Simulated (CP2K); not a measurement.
# PM6 run of C2H6Si (vinylsilane)

What is the vertical ionisation energy of C2H6Si (vinylsilane) at PM6? 

Program for the calculation: CP2K 2026.2.

2 further runs of the same task are left out: 2 set aside as unsound or not needed.

## 1. The molecule

The species is C2H6Si (9 atoms), meant as a singlet with charge 0. As SMILES, `C=C[SiH3]`. The shape is that of a PBE0-D4/def2-TZVP optimisation.

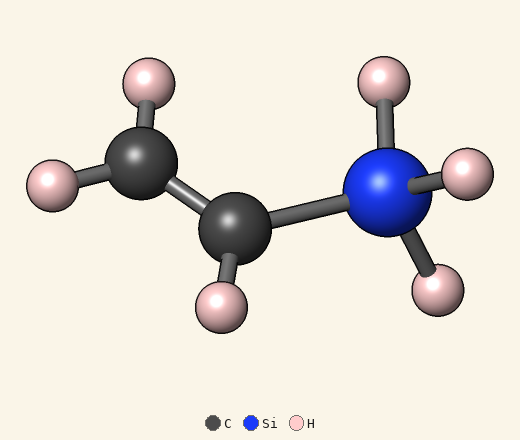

The structure, seen from a chosen angle (carbon dark grey, silicon blue, hydrogen pink).

## 2. A single-point energy at PM6

Input file molecule.pdb:

```
HETATM    1 C    MOL A   1      -0.714   0.870  -1.048  1.00  0.00           C
HETATM    2 C    MOL A   1      -0.071   0.712   0.106  1.00  0.00           C
HETATM    3 Si   MOL A   1       0.561  -0.932   0.700  1.00  0.00          SI
HETATM    4 H    MOL A   1      -0.906   0.033  -1.714  1.00  0.00           H
HETATM    5 H    MOL A   1      -1.077   1.839  -1.382  1.00  0.00           H
HETATM    6 H    MOL A   1       0.089   1.592   0.728  1.00  0.00           H
HETATM    7 H    MOL A   1       2.036  -0.894   0.894  1.00  0.00           H
HETATM    8 H    MOL A   1       0.223  -1.972  -0.307  1.00  0.00           H
HETATM    9 H    MOL A   1      -0.053  -1.294   2.007  1.00  0.00           H
END
```

Input file run.inp:

```
&global
  project_name run
  run_type ENERGY
  print_level MEDIUM
&end

&force_eval
  method QS
  &dft
    charge 0
    multiplicity 1
    &qs
      method PM6
      eps_default 1.0E-10
      &se
        &coulomb
          cutoff [angstrom] 50
          rc_range [angstrom] 0
        &end
        &exchange
          cutoff [angstrom] 50
          rc_range [angstrom] 0
        &end
      &end
    &end
    ! no periodic images
    &poisson
      periodic NONE
      poisson_solver ANALYTIC
    &end
    &scf
      scf_guess ATOMIC
      eps_scf 1.0E-07
      max_scf 80
      added_mos 4
      &diagonalization
        algorithm STANDARD
      &end
      &mixing
        method DIRECT_P_MIXING
        alpha 0.4
      &end
    &end
    &print
      &moments
        periodic F
        reference COM
        max_moment 1
      &end
      &mo ON
        energies T
        occupation_numbers T
        ndigits 6
        &each
          qs_scf 0
        &end
        add_last NUMERIC
      &end
      &hirshfeld OFF
      &end
    &end
  &end
  ! structure
  &subsys
    &cell
      abc [angstrom] 13.1 13.8 13.7
      periodic NONE
    &end
    &topology
      coord_file_name molecule.pdb
      coord_file_format PDB
      conn_file_format OFF
      &center_coordinates
      &end
    &end
  &end
&end
```

Run with:

```sh
OMP_NUM_THREADS=1 cp2k.psmp -i run.inp -o run.out
```

The log of the run:

```text
CP2K| version string:                                       CP2K version 2026.2
[...]
 GLOBAL| Method name                                                        CP2K
[...]
 GLOBAL| Run type                                                         ENERGY
[...]
                             - Atoms:                                          9
[...]
                             - Spherical basis functions:                     23
[...]
 Number of electrons:                                                         18
[...]
     1 P_Mix/Diag. 0.40E+00    0.0     0.79351552        -9.6664939527 -9.67E+00
[...]
    21 DIIS/Diag.  0.60E-07    0.0     0.00000009       -14.6540861527 -7.11E-14
  *** SCF run converged in    21 steps ***
  Core-core repulsion energy [eV]:                            806.58982264463884
  Core Hamiltonian energy [eV]:                              -611.27486348149739
  Two-electron integral energy [eV]:                        -1188.14584506264191
  Electronic energy [eV]:                                   -1205.34778601281823
  Total energy [eV]:                                         -398.75796336817945
  Atomic reference energy [eV]:                               399.39053103922043
  Heat of formation [kcal/mol]:                                14.58735819070632
[...]
 SE_DIPOLE| Moment [Debye]          0.30946521      -0.40602297       0.44012471
 SE_DIPOLE| Derivative [a.u.]       0.00000000       0.00000000       0.00000000
 ENERGY| Total FORCE_EVAL ( QS ) energy [hartree]            -14.654086152700497
[...]
```

Wall time 1.2 s (1 thread of Intel Xeon at 2.70GHz, shared host); peak memory 0.18 GiB.

## 3. The doublet cation, same level

molecule.pdb is that of step 2.

Input file qs.inp:

```
&GLOBAL
 PROJECT qs
 RUN_TYPE ENERGY
 PRINT_LEVEL MEDIUM
&END GLOBAL

&FORCE_EVAL
 METHOD QS
 &DFT
  CHARGE 1
  MULTIPLICITY 2
  UKS T
  &QS
   METHOD PM6
   EPS_DEFAULT 1.0E-10
   &SE
    &COULOMB
     CUTOFF [angstrom] 50
     RC_RANGE [angstrom] 0
    &END COULOMB
    &EXCHANGE
     CUTOFF [angstrom] 50
     RC_RANGE [angstrom] 0
    &END EXCHANGE
   &END SE
  &END QS
  &POISSON
   PERIODIC NONE
   POISSON_SOLVER ANALYTIC
  &END POISSON
  &SCF
   SCF_GUESS ATOMIC
   EPS_SCF 1.0E-07
   MAX_SCF 80
   ADDED_MOS 4
   &DIAGONALIZATION
    ALGORITHM STANDARD
   &END DIAGONALIZATION
   &MIXING
    METHOD DIRECT_P_MIXING
    ALPHA 0.4
   &END MIXING
  &END SCF
  &PRINT
   &MOMENTS
    PERIODIC F
    REFERENCE COM
    MAX_MOMENT 1
   &END MOMENTS
   &MO ON
    ENERGIES T
    OCCUPATION_NUMBERS T
    NDIGITS 6
    &EACH
     QS_SCF 0
    &END EACH
    ADD_LAST NUMERIC
   &END MO
   &HIRSHFELD OFF
   &END HIRSHFELD
  &END PRINT
 &END DFT
 &SUBSYS
  &CELL
   ABC 13.1 13.8 13.7
   PERIODIC NONE
  &END CELL
  &TOPOLOGY
   COORD_FILE_NAME molecule.pdb
   COORD_FILE_FORMAT PDB
   CONN_FILE_FORMAT OFF
   &CENTER_COORDINATES
   &END CENTER_COORDINATES
  &END TOPOLOGY
 &END SUBSYS
&END FORCE_EVAL
```

Run with:

```sh
OMP_NUM_THREADS=1 cp2k.psmp qs.inp > qs.out
```

The log of the run:

```text
CP2K| version string:                                       CP2K version 2026.2
[...]
 GLOBAL| Method name                                                        CP2K
[...]
 GLOBAL| Run type                                                         ENERGY
[...]
                             - Atoms:                                          9
[...]
                             - Spherical basis functions:                     23
[...]
 Number of electrons:                                                          9
[...]
     1 P_Mix/Diag. 0.40E+00    0.0     0.38788685        -9.3968259829 -9.40E+00
[...]
    41 DIIS/Diag.  0.48E-07    0.0     0.00000003       -14.2811196316 -1.53E-13
  *** SCF run converged in    41 steps ***
  Core-core repulsion energy [eV]:                            806.58982264463884
  Core Hamiltonian energy [eV]:                              -580.45681995600557
  Two-electron integral energy [eV]:                        -1229.48406177087963
  Electronic energy [eV]:                                   -1195.19885084144516
  Total energy [eV]:                                         -388.60902819680649
  Atomic reference energy [eV]:                               399.39053103922043
  Heat of formation [kcal/mol]:                               248.62738169594252
[...]
 SE_DIPOLE| Moment [Debye]          1.44904888      -2.64587725       1.74532415
 SE_DIPOLE| Derivative [a.u.]       0.00000000       0.00000000       0.00000000
 ENERGY| Total FORCE_EVAL ( QS ) energy [hartree]            -14.281119631597686
[...]
```

It took 1.3 s on 1 thread of Intel Xeon at 2.70GHz, shared host; peak memory 0.19 GiB.

## 4. Outcome

Level: PM6.

| quantity | value |
| --- | --- |
| singlet C2H6Si: total energy | -14.65409 Eh |
| singlet C2H6Si: dipole moment | 0.67 D |
| singlet C2H6Si: HOMO energy | -10.51 eV |
| singlet C2H6Si: LUMO energy | 0.44 eV |
| singlet C2H6Si: HOMO–LUMO gap | 10.95 eV |
| singlet C2H6Si: heat of formation | 14.6 kcal/mol |
| doublet cation: total energy | -14.28112 Eh |
| doublet cation: HOMO energy (highest over α and β) | -15.84 eV |
| doublet cation: LUMO energy (lowest over α and β) | -9.75 eV |
| doublet cation: heat of formation | 248.6 kcal/mol |
| vertical ionisation energy (to the doublet cation) | 10.149 eV |

**Reading.** The vertical ionisation energy comes to 10.15 eV (979 kJ/mol).
